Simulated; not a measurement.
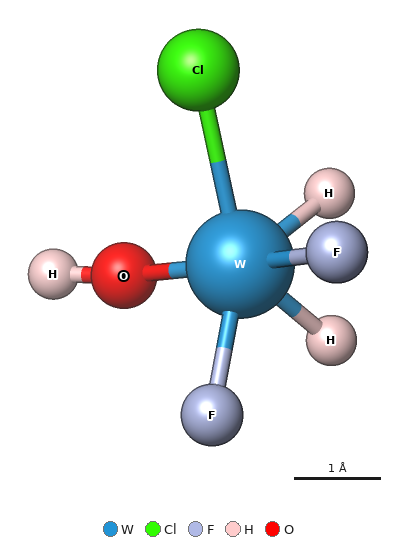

*The starting structure (ball-and-stick view, seen at a tilt). Sticks mark near contacts.*

**Run report: WH3ClOF2, molecular dynamics (part 1 of 4)**

- system: WH3ClOF2
- method: RKS PBE0-D4/def2-SVP

It belongs to a series of runs on one base structure; here: dynamics from the start.

## Input
```yaml
crystal:
  periodic: [false, false, false]
  atoms:
    - { symbol: W, position_ang: [0.299441, -0.12563, 0.031393] }
    - { symbol: Cl, position_ang: [1.281761, -0.020844, 2.157844] }
    - { symbol: F, position_ang: [1.395675, 1.282631, -0.423885] }
    - { symbol: H, position_ang: [-0.724574, 0.841458, 0.93677] }
    - { symbol: H, position_ang: [-1.054138, 0.503098, -0.720735] }
    - { symbol: O, position_ang: [-0.502614, -1.698382, 0.456466] }
    - { symbol: H, position_ang: [-0.746265, -2.583384, 0.741376] }
    - { symbol: F, position_ang: [0.562314, -0.696046, -1.76693] }
basis:
  gaussian: { orbitals: def2-SVP }
hamiltonian:
  xc: pbe0
  dispersion: d4
md:
  timestep: 1.0
  n_steps: 250
  ensemble: nvt_langevin
  temperature: 500.0
  initial_velocities: maxwell_boltzmann
  seed: 342477
  friction: 0.01
  masses: [{ species: H, mass: 2.014 }]
```

Hardware: 4 threads of Arm Neoverse V1, 24 GiB of memory available, shared host.

Command:
```bash
dft run input.yaml --threads 4 --pin off --max-ram 5120MiB --backend cpu --events-out ev --progress --plain --runs-dir out
```

## Log
```
Engine: dft, aarch64-unknown-linux-gnu
Functional definition: PBE0
  parameter a = 0.25
  parameter kappa = 0.804
  parameter beta = 0.06672455060314922
  exchange = (1 - a)*pbe_x(kappa = kappa, mu = beta*pi^2/3) + a*exact_x
  correlation = pbe_c(beta = beta)
1110 factors; integrals over basis functions are off by at most 2.1e-4 eV
mean field evaluation 1: about -21852.1472 eV, gradient 6.6e1 eV
mean field evaluation 2: about -21789.1683 eV, gradient 2.0e2 eV
mean field evaluation 4: about -21859.5158 eV, gradient 1.5e1 eV
mean field evaluation 8: about -21859.9909 eV, gradient 4.1e-1 eV
mean field evaluation 16: about -21859.9913 eV, gradient 6.7e-5 eV
mean field -21859.99128067 eV, -803.3398623302 hartree, gradient 6.8e-5 eV, S^2 0.000000; 0 other end points of the search recorded, 0 dependent functions left out
the calculation of the forces begins
reference -21859.99133232 eV, -803.3398642283 hartree; 30, 30 occupied and 77, 77 virtual orbitals, 1110 factors
md step     0: t =     0.00 fs  T =   437.5 K  F+E_penalty+E_count = -21860.15562390 eV  E_kin = 0.452410 eV  (31 SCF iters)
these checks for a lower state are left out or cut short: starts, cluster_reference, orbital_swaps, neighbouring_geometries, increment
1110 factors; integrals over basis functions are off by at most 2.1e-4 eV
mean field -21859.98829172 eV, -803.3397524884 hartree, gradient 1.9e-5 eV, S^2 0.000000; 0 other end points of the search recorded, 0 dependent functions left out
the calculation of the forces begins
reference -21859.98834337 eV, -803.3397543864 hartree; 30, 30 occupied and 77, 77 virtual orbitals, 1110 factors
md step     1: t =     1.00 fs  T =   429.6 K  F+E_penalty+E_count = -21860.15254410 eV  E_kin = 0.444270 eV  (36 SCF iters, 13 dispersion substeps)
[... from here on the SCF iterations and repeated set-up lines of each step are left out, up to the last step ...]
md step     2: t =     2.00 fs  T =   425.9 K  F+E_penalty+E_count = -21860.14585456 eV  E_kin = 0.440388 eV  (37 SCF iters, 13 dispersion substeps)
md step     3: t =     3.00 fs  T =   438.2 K  F+E_penalty+E_count = -21860.13696462 eV  E_kin = 0.453171 eV  (38 SCF iters, 13 dispersion substeps)
md step     4: t =     4.00 fs  T =   412.2 K  F+E_penalty+E_count = -21860.12521190 eV  E_kin = 0.426268 eV  (37 SCF iters, 13 dispersion substeps)
md step     5: t =     5.00 fs  T =   382.5 K  F+E_penalty+E_count = -21860.11283142 eV  E_kin = 0.395552 eV  (38 SCF iters, 13 dispersion substeps)
md step     6: t =     6.00 fs  T =   367.1 K  F+E_penalty+E_count = -21860.10162897 eV  E_kin = 0.379661 eV  (38 SCF iters, 13 dispersion substeps)
md step     7: t =     7.00 fs  T =   359.5 K  F+E_penalty+E_count = -21860.09284178 eV  E_kin = 0.371749 eV  (38 SCF iters, 13 dispersion substeps)
md step     8: t =     8.00 fs  T =   351.7 K  F+E_penalty+E_count = -21860.08891380 eV  E_kin = 0.363667 eV  (39 SCF iters, 13 dispersion substeps)
md step     9: t =     9.00 fs  T =   359.6 K  F+E_penalty+E_count = -21860.08918204 eV  E_kin = 0.371880 eV  (37 SCF iters, 13 dispersion substeps)
md step    10: t =    10.00 fs  T =   375.4 K  F+E_penalty+E_count = -21860.09331647 eV  E_kin = 0.388143 eV  (37 SCF iters, 13 dispersion substeps)
md step    11: t =    11.00 fs  T =   369.6 K  F+E_penalty+E_count = -21860.09815624 eV  E_kin = 0.382225 eV  (38 SCF iters, 13 dispersion substeps)
md step    12: t =    12.00 fs  T =   387.0 K  F+E_penalty+E_count = -21860.09697006 eV  E_kin = 0.400139 eV  (37 SCF iters, 13 dispersion substeps)
md step    13: t =    13.00 fs  T =   393.6 K  F+E_penalty+E_count = -21860.08907974 eV  E_kin = 0.406984 eV  (37 SCF iters, 13 dispersion substeps)
md step    14: t =    14.00 fs  T =   389.0 K  F+E_penalty+E_count = -21860.07597366 eV  E_kin = 0.402292 eV  (38 SCF iters, 13 dispersion substeps)
md step    15: t =    15.00 fs  T =   380.9 K  F+E_penalty+E_count = -21860.06056966 eV  E_kin = 0.393909 eV  (37 SCF iters, 13 dispersion substeps)
md step    16: t =    16.00 fs  T =   337.3 K  F+E_penalty+E_count = -21860.04762003 eV  E_kin = 0.348830 eV  (31 SCF iters, 13 dispersion substeps)
md step    17: t =    17.00 fs  T =   357.2 K  F+E_penalty+E_count = -21860.04424853 eV  E_kin = 0.369365 eV  (36 SCF iters, 13 dispersion substeps)
md step    18: t =    18.00 fs  T =   375.2 K  F+E_penalty+E_count = -21860.05157772 eV  E_kin = 0.387953 eV  (36 SCF iters, 13 dispersion substeps)
md step    19: t =    19.00 fs  T =   342.7 K  F+E_penalty+E_count = -21860.06156592 eV  E_kin = 0.354343 eV  (38 SCF iters, 13 dispersion substeps)
md step    20: t =    20.00 fs  T =   365.2 K  F+E_penalty+E_count = -21860.06952108 eV  E_kin = 0.377605 eV  (38 SCF iters, 13 dispersion substeps)
md step    21: t =    21.00 fs  T =   376.5 K  F+E_penalty+E_count = -21860.07282206 eV  E_kin = 0.389321 eV  (38 SCF iters, 13 dispersion substeps)
md step    22: t =    22.00 fs  T =   378.6 K  F+E_penalty+E_count = -21860.06960911 eV  E_kin = 0.391531 eV  (38 SCF iters, 13 dispersion substeps)
md step    23: t =    23.00 fs  T =   352.6 K  F+E_penalty+E_count = -21860.06023554 eV  E_kin = 0.364628 eV  (39 SCF iters, 13 dispersion substeps)
md step    24: t =    24.00 fs  T =   326.5 K  F+E_penalty+E_count = -21860.04488119 eV  E_kin = 0.337595 eV  (39 SCF iters, 13 dispersion substeps)
md step    25: t =    25.00 fs  T =   327.4 K  F+E_penalty+E_count = -21860.02260517 eV  E_kin = 0.338604 eV  (39 SCF iters, 13 dispersion substeps)
md step    26: t =    26.00 fs  T =   316.9 K  F+E_penalty+E_count = -21860.00081026 eV  E_kin = 0.327726 eV  (40 SCF iters, 13 dispersion substeps)
md step    27: t =    27.00 fs  T =   288.7 K  F+E_penalty+E_count = -21859.98813271 eV  E_kin = 0.298527 eV  (39 SCF iters, 13 dispersion substeps)
md step    28: t =    28.00 fs  T =   271.2 K  F+E_penalty+E_count = -21859.98505890 eV  E_kin = 0.280451 eV  (39 SCF iters, 13 dispersion substeps)
md step    29: t =    29.00 fs  T =   241.0 K  F+E_penalty+E_count = -21859.98784614 eV  E_kin = 0.249166 eV  (37 SCF iters, 13 dispersion substeps)
md step    30: t =    30.00 fs  T =   205.6 K  F+E_penalty+E_count = -21859.99334255 eV  E_kin = 0.212618 eV  (37 SCF iters, 13 dispersion substeps)
md step    31: t =    31.00 fs  T =   211.8 K  F+E_penalty+E_count = -21860.00267552 eV  E_kin = 0.218975 eV  (37 SCF iters, 13 dispersion substeps)
md step    32: t =    32.00 fs  T =   197.2 K  F+E_penalty+E_count = -21860.01391957 eV  E_kin = 0.203889 eV  (37 SCF iters, 13 dispersion substeps)
md step    33: t =    33.00 fs  T =   192.9 K  F+E_penalty+E_count = -21860.02131339 eV  E_kin = 0.199472 eV  (31 SCF iters, 13 dispersion substeps)
md step    34: t =    34.00 fs  T =   179.5 K  F+E_penalty+E_count = -21860.02221871 eV  E_kin = 0.185644 eV  (38 SCF iters, 13 dispersion substeps)
md step    35: t =    35.00 fs  T =   214.5 K  F+E_penalty+E_count = -21860.01741138 eV  E_kin = 0.221844 eV  (38 SCF iters, 13 dispersion substeps)
md step    36: t =    36.00 fs  T =   210.3 K  F+E_penalty+E_count = -21860.00606678 eV  E_kin = 0.217519 eV  (38 SCF iters, 13 dispersion substeps)
md step    37: t =    37.00 fs  T =   227.6 K  F+E_penalty+E_count = -21859.99177149 eV  E_kin = 0.235309 eV  (37 SCF iters, 13 dispersion substeps)
md step    38: t =    38.00 fs  T =   213.9 K  F+E_penalty+E_count = -21859.98098100 eV  E_kin = 0.221219 eV  (36 SCF iters, 13 dispersion substeps)
md step    39: t =    39.00 fs  T =   208.4 K  F+E_penalty+E_count = -21859.98342040 eV  E_kin = 0.215545 eV  (39 SCF iters, 13 dispersion substeps)
md step    40: t =    40.00 fs  T =   224.5 K  F+E_penalty+E_count = -21860.00399989 eV  E_kin = 0.232131 eV  (37 SCF iters, 13 dispersion substeps)
md step    41: t =    41.00 fs  T =   237.9 K  F+E_penalty+E_count = -21860.02912423 eV  E_kin = 0.246021 eV  (37 SCF iters, 13 dispersion substeps)
md step    42: t =    42.00 fs  T =   252.9 K  F+E_penalty+E_count = -21860.04508824 eV  E_kin = 0.261510 eV  (37 SCF iters, 13 dispersion substeps)
md step    43: t =    43.00 fs  T =   283.6 K  F+E_penalty+E_count = -21860.04910149 eV  E_kin = 0.293298 eV  (37 SCF iters, 13 dispersion substeps)
md step    44: t =    44.00 fs  T =   284.6 K  F+E_penalty+E_count = -21860.04456980 eV  E_kin = 0.294331 eV  (37 SCF iters, 13 dispersion substeps)
md step    45: t =    45.00 fs  T =   254.9 K  F+E_penalty+E_count = -21860.03486442 eV  E_kin = 0.263615 eV  (36 SCF iters, 13 dispersion substeps)
md step    46: t =    46.00 fs  T =   228.4 K  F+E_penalty+E_count = -21860.01959040 eV  E_kin = 0.236187 eV  (37 SCF iters, 13 dispersion substeps)
md step    47: t =    47.00 fs  T =   185.3 K  F+E_penalty+E_count = -21860.00156400 eV  E_kin = 0.191645 eV  (37 SCF iters, 13 dispersion substeps)
md step    48: t =    48.00 fs  T =   180.5 K  F+E_penalty+E_count = -21859.98280186 eV  E_kin = 0.186692 eV  (37 SCF iters, 13 dispersion substeps)
md step    49: t =    49.00 fs  T =   187.1 K  F+E_penalty+E_count = -21859.97141201 eV  E_kin = 0.193481 eV  (38 SCF iters, 13 dispersion substeps)
md step    50: t =    50.00 fs  T =   180.1 K  F+E_penalty+E_count = -21859.97673582 eV  E_kin = 0.186199 eV  (32 SCF iters, 13 dispersion substeps)
md step    51: t =    51.00 fs  T =   208.0 K  F+E_penalty+E_count = -21859.99245994 eV  E_kin = 0.215101 eV  (36 SCF iters, 13 dispersion substeps)
md step    52: t =    52.00 fs  T =   221.5 K  F+E_penalty+E_count = -21860.00286232 eV  E_kin = 0.229012 eV  (37 SCF iters, 13 dispersion substeps)
md step    53: t =    53.00 fs  T =   235.3 K  F+E_penalty+E_count = -21860.00101658 eV  E_kin = 0.243354 eV  (37 SCF iters, 13 dispersion substeps)
md step    54: t =    54.00 fs  T =   247.5 K  F+E_penalty+E_count = -21859.99086017 eV  E_kin = 0.255887 eV  (37 SCF iters, 13 dispersion substeps)
md step    55: t =    55.00 fs  T =   233.0 K  F+E_penalty+E_count = -21859.97833062 eV  E_kin = 0.240911 eV  (37 SCF iters, 13 dispersion substeps)
md step    56: t =    56.00 fs  T =   207.9 K  F+E_penalty+E_count = -21859.96805252 eV  E_kin = 0.214953 eV  (38 SCF iters, 13 dispersion substeps)
md step    57: t =    57.00 fs  T =   217.2 K  F+E_penalty+E_count = -21859.95790639 eV  E_kin = 0.224602 eV  (37 SCF iters, 13 dispersion substeps)
md step    58: t =    58.00 fs  T =   185.6 K  F+E_penalty+E_count = -21859.94371268 eV  E_kin = 0.191969 eV  (37 SCF iters, 13 dispersion substeps)
md step    59: t =    59.00 fs  T =   169.5 K  F+E_penalty+E_count = -21859.93092682 eV  E_kin = 0.175298 eV  (38 SCF iters, 13 dispersion substeps)
md step    60: t =    60.00 fs  T =   177.5 K  F+E_penalty+E_count = -21859.92945069 eV  E_kin = 0.183512 eV  (38 SCF iters, 13 dispersion substeps)
md step    61: t =    61.00 fs  T =   224.9 K  F+E_penalty+E_count = -21859.94499430 eV  E_kin = 0.232558 eV  (39 SCF iters, 13 dispersion substeps)
md step    62: t =    62.00 fs  T =   215.9 K  F+E_penalty+E_count = -21859.96808288 eV  E_kin = 0.223283 eV  (37 SCF iters, 13 dispersion substeps)
md step    63: t =    63.00 fs  T =   274.9 K  F+E_penalty+E_count = -21859.98839987 eV  E_kin = 0.284262 eV  (37 SCF iters, 13 dispersion substeps)
md step    64: t =    64.00 fs  T =   235.1 K  F+E_penalty+E_count = -21860.00032222 eV  E_kin = 0.243104 eV  (38 SCF iters, 13 dispersion substeps)
md step    65: t =    65.00 fs  T =   246.6 K  F+E_penalty+E_count = -21860.00318984 eV  E_kin = 0.254962 eV  (38 SCF iters, 13 dispersion substeps)
md step    66: t =    66.00 fs  T =   278.3 K  F+E_penalty+E_count = -21859.99633235 eV  E_kin = 0.287833 eV  (38 SCF iters, 13 dispersion substeps)
md step    67: t =    67.00 fs  T =   279.6 K  F+E_penalty+E_count = -21859.98038154 eV  E_kin = 0.289149 eV  (38 SCF iters, 13 dispersion substeps)
md step    68: t =    68.00 fs  T =   280.7 K  F+E_penalty+E_count = -21859.96010695 eV  E_kin = 0.290271 eV  (32 SCF iters, 13 dispersion substeps)
md step    69: t =    69.00 fs  T =   261.6 K  F+E_penalty+E_count = -21859.94100938 eV  E_kin = 0.270494 eV  (37 SCF iters, 13 dispersion substeps)
md step    70: t =    70.00 fs  T =   217.8 K  F+E_penalty+E_count = -21859.92931485 eV  E_kin = 0.225245 eV  (37 SCF iters, 13 dispersion substeps)
md step    71: t =    71.00 fs  T =   221.0 K  F+E_penalty+E_count = -21859.92978336 eV  E_kin = 0.228483 eV  (38 SCF iters, 13 dispersion substeps)
md step    72: t =    72.00 fs  T =   246.5 K  F+E_penalty+E_count = -21859.93968139 eV  E_kin = 0.254857 eV  (38 SCF iters, 13 dispersion substeps)
md step    73: t =    73.00 fs  T =   254.2 K  F+E_penalty+E_count = -21859.95332805 eV  E_kin = 0.262847 eV  (37 SCF iters, 13 dispersion substeps)
md step    74: t =    74.00 fs  T =   294.5 K  F+E_penalty+E_count = -21859.96921005 eV  E_kin = 0.304510 eV  (37 SCF iters, 13 dispersion substeps)
md step    75: t =    75.00 fs  T =   335.0 K  F+E_penalty+E_count = -21859.98115637 eV  E_kin = 0.346387 eV  (38 SCF iters, 13 dispersion substeps)
md step    76: t =    76.00 fs  T =   335.9 K  F+E_penalty+E_count = -21859.98036737 eV  E_kin = 0.347364 eV  (38 SCF iters, 13 dispersion substeps)
md step    77: t =    77.00 fs  T =   323.1 K  F+E_penalty+E_count = -21859.96567546 eV  E_kin = 0.334124 eV  (37 SCF iters, 13 dispersion substeps)
md step    78: t =    78.00 fs  T =   332.0 K  F+E_penalty+E_count = -21859.94067515 eV  E_kin = 0.343365 eV  (37 SCF iters, 13 dispersion substeps)
md step    79: t =    79.00 fs  T =   277.3 K  F+E_penalty+E_count = -21859.91003338 eV  E_kin = 0.286782 eV  (37 SCF iters, 13 dispersion substeps)
md step    80: t =    80.00 fs  T =   253.2 K  F+E_penalty+E_count = -21859.88801567 eV  E_kin = 0.261874 eV  (36 SCF iters, 13 dispersion substeps)
md step    81: t =    81.00 fs  T =   269.8 K  F+E_penalty+E_count = -21859.88703935 eV  E_kin = 0.278988 eV  (39 SCF iters, 13 dispersion substeps)
md step    82: t =    82.00 fs  T =   269.0 K  F+E_penalty+E_count = -21859.90301300 eV  E_kin = 0.278195 eV  (37 SCF iters, 13 dispersion substeps)
md step    83: t =    83.00 fs  T =   273.2 K  F+E_penalty+E_count = -21859.92366006 eV  E_kin = 0.282487 eV  (37 SCF iters, 13 dispersion substeps)
md step    84: t =    84.00 fs  T =   277.0 K  F+E_penalty+E_count = -21859.93696260 eV  E_kin = 0.286442 eV  (37 SCF iters, 13 dispersion substeps)
md step    85: t =    85.00 fs  T =   281.6 K  F+E_penalty+E_count = -21859.93853453 eV  E_kin = 0.291146 eV  (36 SCF iters, 13 dispersion substeps)
md step    86: t =    86.00 fs  T =   263.4 K  F+E_penalty+E_count = -21859.93058432 eV  E_kin = 0.272410 eV  (31 SCF iters, 13 dispersion substeps)
md step    87: t =    87.00 fs  T =   254.2 K  F+E_penalty+E_count = -21859.91299259 eV  E_kin = 0.262862 eV  (38 SCF iters, 13 dispersion substeps)
md step    88: t =    88.00 fs  T =   209.5 K  F+E_penalty+E_count = -21859.89166647 eV  E_kin = 0.216628 eV  (38 SCF iters, 13 dispersion substeps)
md step    89: t =    89.00 fs  T =   201.3 K  F+E_penalty+E_count = -21859.87343683 eV  E_kin = 0.208191 eV  (38 SCF iters, 13 dispersion substeps)
md step    90: t =    90.00 fs  T =   193.5 K  F+E_penalty+E_count = -21859.86306764 eV  E_kin = 0.200104 eV  (37 SCF iters, 13 dispersion substeps)
md step    91: t =    91.00 fs  T =   230.5 K  F+E_penalty+E_count = -21859.86639483 eV  E_kin = 0.238353 eV  (37 SCF iters, 13 dispersion substeps)
md step    92: t =    92.00 fs  T =   219.9 K  F+E_penalty+E_count = -21859.88170654 eV  E_kin = 0.227408 eV  (37 SCF iters, 13 dispersion substeps)
md step    93: t =    93.00 fs  T =   245.2 K  F+E_penalty+E_count = -21859.90484670 eV  E_kin = 0.253594 eV  (38 SCF iters, 13 dispersion substeps)
md step    94: t =    94.00 fs  T =   283.4 K  F+E_penalty+E_count = -21859.92998568 eV  E_kin = 0.293037 eV  (37 SCF iters, 13 dispersion substeps)
md step    95: t =    95.00 fs  T =   302.3 K  F+E_penalty+E_count = -21859.94894267 eV  E_kin = 0.312611 eV  (38 SCF iters, 13 dispersion substeps)
md step    96: t =    96.00 fs  T =   323.3 K  F+E_penalty+E_count = -21859.95470998 eV  E_kin = 0.334347 eV  (36 SCF iters, 13 dispersion substeps)
md step    97: t =    97.00 fs  T =   306.8 K  F+E_penalty+E_count = -21859.94529504 eV  E_kin = 0.317295 eV  (37 SCF iters, 13 dispersion substeps)
md step    98: t =    98.00 fs  T =   291.4 K  F+E_penalty+E_count = -21859.92103111 eV  E_kin = 0.301379 eV  (37 SCF iters, 13 dispersion substeps)
md step    99: t =    99.00 fs  T =   264.2 K  F+E_penalty+E_count = -21859.89125695 eV  E_kin = 0.273161 eV  (36 SCF iters, 13 dispersion substeps)
md step   100: t =   100.00 fs  T =   250.8 K  F+E_penalty+E_count = -21859.87359703 eV  E_kin = 0.259387 eV  (37 SCF iters, 13 dispersion substeps)
md step   101: t =   101.00 fs  T =   258.3 K  F+E_penalty+E_count = -21859.87563502 eV  E_kin = 0.267131 eV  (36 SCF iters, 13 dispersion substeps)
md step   102: t =   102.00 fs  T =   270.9 K  F+E_penalty+E_count = -21859.89133950 eV  E_kin = 0.280179 eV  (37 SCF iters, 13 dispersion substeps)
md step   103: t =   103.00 fs  T =   307.2 K  F+E_penalty+E_count = -21859.91270946 eV  E_kin = 0.317691 eV  (32 SCF iters, 13 dispersion substeps)
md step   104: t =   104.00 fs  T =   355.6 K  F+E_penalty+E_count = -21859.93587489 eV  E_kin = 0.367708 eV  (36 SCF iters, 13 dispersion substeps)
md step   105: t =   105.00 fs  T =   380.9 K  F+E_penalty+E_count = -21859.94772242 eV  E_kin = 0.393913 eV  (36 SCF iters, 13 dispersion substeps)
md step   106: t =   106.00 fs  T =   351.7 K  F+E_penalty+E_count = -21859.94656548 eV  E_kin = 0.363681 eV  (37 SCF iters, 13 dispersion substeps)
md step   107: t =   107.00 fs  T =   367.2 K  F+E_penalty+E_count = -21859.93893192 eV  E_kin = 0.379685 eV  (37 SCF iters, 13 dispersion substeps)
md step   108: t =   108.00 fs  T =   372.2 K  F+E_penalty+E_count = -21859.92345919 eV  E_kin = 0.384877 eV  (37 SCF iters, 13 dispersion substeps)
md step   109: t =   109.00 fs  T =   351.5 K  F+E_penalty+E_count = -21859.90415880 eV  E_kin = 0.363507 eV  (37 SCF iters, 13 dispersion substeps)
md step   110: t =   110.00 fs  T =   272.1 K  F+E_penalty+E_count = -21859.88940769 eV  E_kin = 0.281382 eV  (37 SCF iters, 13 dispersion substeps)
md step   111: t =   111.00 fs  T =   288.1 K  F+E_penalty+E_count = -21859.88648902 eV  E_kin = 0.297942 eV  (38 SCF iters, 13 dispersion substeps)
md step   112: t =   112.00 fs  T =   294.1 K  F+E_penalty+E_count = -21859.89724840 eV  E_kin = 0.304159 eV  (36 SCF iters, 13 dispersion substeps)
md step   113: t =   113.00 fs  T =   291.8 K  F+E_penalty+E_count = -21859.92368251 eV  E_kin = 0.301786 eV  (37 SCF iters, 13 dispersion substeps)
md step   114: t =   114.00 fs  T =   343.8 K  F+E_penalty+E_count = -21859.96149945 eV  E_kin = 0.355466 eV  (38 SCF iters, 13 dispersion substeps)
md step   115: t =   115.00 fs  T =   346.4 K  F+E_penalty+E_count = -21860.00008533 eV  E_kin = 0.358218 eV  (39 SCF iters, 13 dispersion substeps)
md step   116: t =   116.00 fs  T =   362.4 K  F+E_penalty+E_count = -21860.02866280 eV  E_kin = 0.374793 eV  (37 SCF iters, 13 dispersion substeps)
md step   117: t =   117.00 fs  T =   401.1 K  F+E_penalty+E_count = -21860.03950470 eV  E_kin = 0.414785 eV  (37 SCF iters, 13 dispersion substeps)
md step   118: t =   118.00 fs  T =   408.2 K  F+E_penalty+E_count = -21860.03454428 eV  E_kin = 0.422079 eV  (37 SCF iters, 13 dispersion substeps)
md step   119: t =   119.00 fs  T =   370.6 K  F+E_penalty+E_count = -21860.01499068 eV  E_kin = 0.383269 eV  (36 SCF iters, 13 dispersion substeps)
md step   120: t =   120.00 fs  T =   333.1 K  F+E_penalty+E_count = -21859.98413752 eV  E_kin = 0.344482 eV  (38 SCF iters, 13 dispersion substeps)
md step   121: t =   121.00 fs  T =   297.4 K  F+E_penalty+E_count = -21859.94829095 eV  E_kin = 0.307578 eV  (31 SCF iters, 13 dispersion substeps)
md step   122: t =   122.00 fs  T =   295.0 K  F+E_penalty+E_count = -21859.91674503 eV  E_kin = 0.305017 eV  (37 SCF iters, 13 dispersion substeps)
```
